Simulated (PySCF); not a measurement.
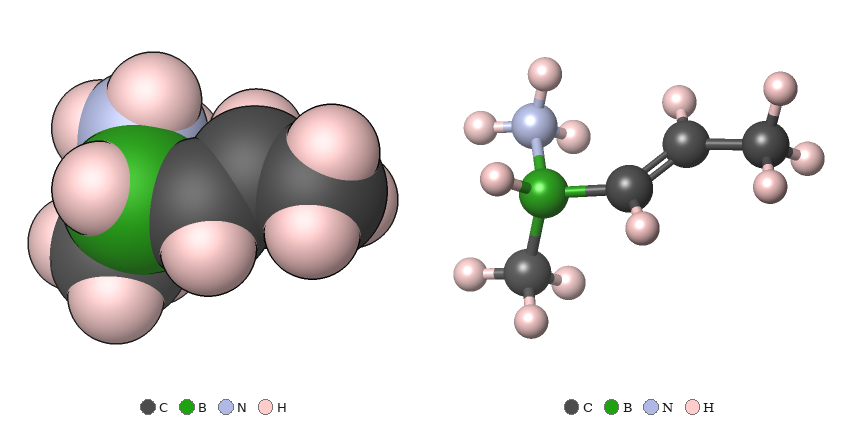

Both panels show the same species.

Computed geometry: GFN2-xTB optimisation. No frequency run is at hand to confirm it as a minimum.

What does the picture show?

The molecule is C₄H₁₂BN. As SMILES it reads `C/C=C/[B@H-](C)[NH3+]`. It has no ring. Among its groups: alkene, B–H bond. This geometry has C1 symmetry. Coordination: 2 C tetrahedral; 2 C trigonal planar; 1 B tetrahedral; 1 N tetrahedral.

The parts below concern this one geometry. Atoms keep their numbers from picture to picture.

Shape

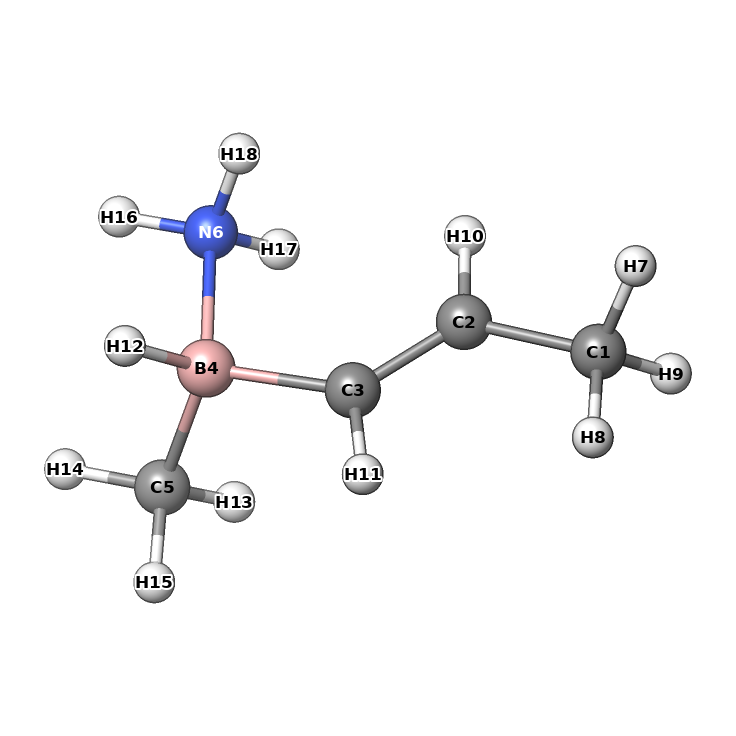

No frequency run is at hand to confirm it as a minimum.

Give the bond lengths. Leave out bonds to hydrogen.

| bond | length (Å) | order |
| --- | --- | --- |
| C1–C2 | 1.500 | single |
| C2–C3 | 1.326 | double |
| C3–B4 | 1.596 | single |
| B4–C5 | 1.627 | single |
| B4–N6 | 1.651 | single |

Electronic properties

No frequency run is at hand to confirm it as a minimum. Method: B3LYP/pcJ-1, gas phase (PySCF 2.14.0).

What is the HOMO energy (Kohn–Sham orbital)?

Answer. −6.09 eV.

Give the LUMO energy (Kohn–Sham orbital) at this level.

Answer. 0.02 eV.

Give the dipole moment at this level.

Answer. 4.53 D.

Spin–spin coupling

No frequency run is at hand to confirm it as a minimum. Method: B3LYP/pcJ-1 indirect spin-spin coupling, non-relativistic, gas phase (PySCF 2.14.0). Isotopes: 11B, 13C, 1H, 15N.

Give the spin–spin coupling constants of these pairs, with the number of bonds between them: C3/B4, N6/H18, C3/N6, B4/H18, B4/H16, B4/H15, C1/B4, C2/N6, N6/H13, N6/H15.

```json
{"pair": "C3, B4", "bonds apart": "1", "J (Hz)": "58.9"}
{"pair": "N6, H18", "bonds apart": "1", "J (Hz)": "−75.3"}
{"pair": "C3, N6", "bonds apart": "2", "J (Hz)": "−1.0"}
{"pair": "B4, H18", "bonds apart": "2", "J (Hz)": "−2.3"}
{"pair": "B4, H16", "bonds apart": "2", "J (Hz)": "−2.1"}
{"pair": "B4, H15", "bonds apart": "2", "J (Hz)": "−2.8"}
{"pair": "C1, B4", "bonds apart": "3", "J (Hz)": "5.4"}
{"pair": "C2, N6", "bonds apart": "3", "J (Hz)": "−1.9"}
{"pair": "N6, H13", "bonds apart": "3", "J (Hz)": "−1.7"}
{"pair": "N6, H15", "bonds apart": "3", "J (Hz)": "−8.4"}
```

Quadrupole coupling

No frequency run is at hand to confirm it as a minimum. Electric field gradients from the ground-state density, B3LYP/pcJ-1 (PySCF 2.14.0), non-relativistic apart from any core potentials.

Give the largest field-gradient component, the quadrupole coupling constant and the asymmetry for 11B at B4 (Q = 40.59 mb), 14N at N6 (Q = 20.44 mb), 2H at H7 (Q = 2.86 mb), 2H at H8 (Q = 2.86 mb), 2H at H9 (Q = 2.86 mb), 2H at H10 (Q = 2.86 mb).

```json
{"atom": "B4", "V_zz (a.u.)": "0.273", "e²qQ/h (MHz)": "2.60", "η": "0.04"}
{"atom": "N6", "V_zz (a.u.)": "−0.566", "e²qQ/h (MHz)": "−2.72", "η": "0.02"}
{"atom": "H7", "V_zz (a.u.)": "0.300", "e²qQ/h (MHz)": "0.201", "η": "0.03"}
{"atom": "H8", "V_zz (a.u.)": "0.304", "e²qQ/h (MHz)": "0.204", "η": "0.03"}
{"atom": "H9", "V_zz (a.u.)": "0.299", "e²qQ/h (MHz)": "0.201", "η": "0.03"}
{"atom": "H10", "V_zz (a.u.)": "0.313", "e²qQ/h (MHz)": "0.210", "η": "0.10"}
```

The geometry is semi-empirical. Around B such bond lengths and angles can be off by a tenth of an ångström or more and by several degrees, and values that hang on the shape move with them.

Time and hardware: the B3LYP/pcJ-1 indirect spin-spin coupling run behind this (18 atoms in its input) took 98 s of wall time on one thread of Arm Neoverse V1, with a peak memory of 1.2 GiB. The host was shared, so the time is rough.
